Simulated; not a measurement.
# Formation energy of B_Si in SiC

B on a Si site (B_Si) in SiC (F4̄3m), in a supercell of 54 atoms. The total energies were computed with r²SCAN. Formation energies are given with chemical potentials of the pure elements. For Si that is the Si-rich limit. Other conditions shift all charge states alike, by an amount that depends on the compounds of B too. The solid line is the lowest formation energy, dotted lines continue each charge state, and the slope is the charge.

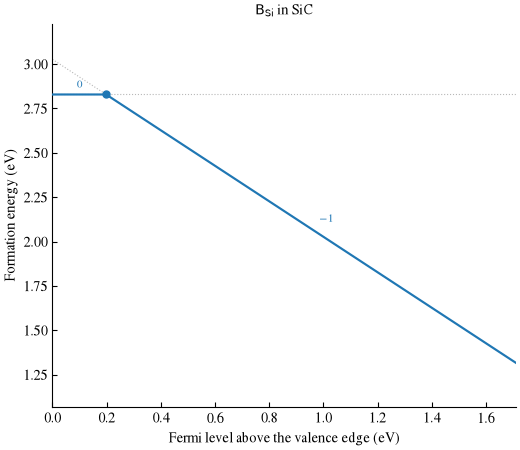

## Questions

1. Which charge state is the lowest with the Fermi level 1.0 eV above the valence edge, and what does the defect cost there?
2. Where is the level ε(0/−1)?
3. Does it act as a donor or an acceptor when the Fermi level is in the middle of the gap?

## Answers

1. −1, at 2.03 eV.
2. 0.20 eV above the valence edge, which is 1.51 eV below the conduction edge.
3. As an acceptor: it is negatively charged.

Levels within about 0.2 eV of a band edge can't be told from shallow ones in a cell of 54 atoms. Charge states from +1 to −1 were run. In charge state +1 carriers would sit in a band of the host, so it is left out. Charged states carry corrections for the periodic images and the potential's zero, of up to 0.41 eV. The gap is 1.71 eV in r²SCAN, as a rule still less than the measured one. B is taken from the pure element. If one of its compounds is more stable under these conditions, the defect costs more, by the same amount in every charge state.

Wall times in the study that this comes from, which may hold more runs than are used here, all on 4 threads of Arm Neoverse V1, shared host:

| run | level | formula | atoms | charge | k-mesh | cutoff | runs | wall time |
| --- | --- | --- | --- | --- | --- | --- | --- | --- |
| cell relaxation | r2SCAN | SiC | 2 | 0 | 11×11×11 | 500 eV | 1 | 2.6 s |
| SCF | r2SCAN | SiC | 2 | 0 | 11×11×11 | 500 eV | 1 | 1.2 s |
| SCF | r2SCAN | SiC | 54 | 0 | 1×1×1 | 500 eV | 1 | 4.8 s |
| relaxation of atoms | r2SCAN | Si26BC27 | 54 | -1 to +1 | 2×2×2 | 500 eV | 2 | 2 to 2.7 min each |
| relaxation of atoms | r2SCAN, spin-polarised | Si26BC27 | 54 | 0 to +1 | 2×2×2 | 500 eV | 2 | 6 to 8.6 min each |
| relaxation of atoms | r2SCAN | SiC | 2 | 0 | 6×6×6 | 500 eV | 1 | 1.2 s |
| SCF, from a saved state | r2SCAN | Si26BC27 | 54 | -1 to +1 | 2×2×2 | 500 eV | 2 | 24 s each |
| SCF, from a saved state | r2SCAN, spin-polarised | Si26BC27 | 54 | 0 | 2×2×2 | 500 eV | 3 | 1.7 to 2.2 min each |
| SCF and fields at the nuclei, from a saved state | r2SCAN, spin-polarised | Si26BC27 | 54 | 0 to +1 | 2×2×2 | 500 eV | 2 | 49 to 50 s each |
| SCF and bands | r2SCAN | SiC | 2 | 0 | 6×6×6 | 500 eV | 1 | 1.9 s |
| place-levels (post-processing) | r2SCAN | Si26BC27 | 54 | 0 | – | – | 1 | 0.44 s |

Each time is that of one step. Some steps read the files of earlier runs, which need not all be listed here.
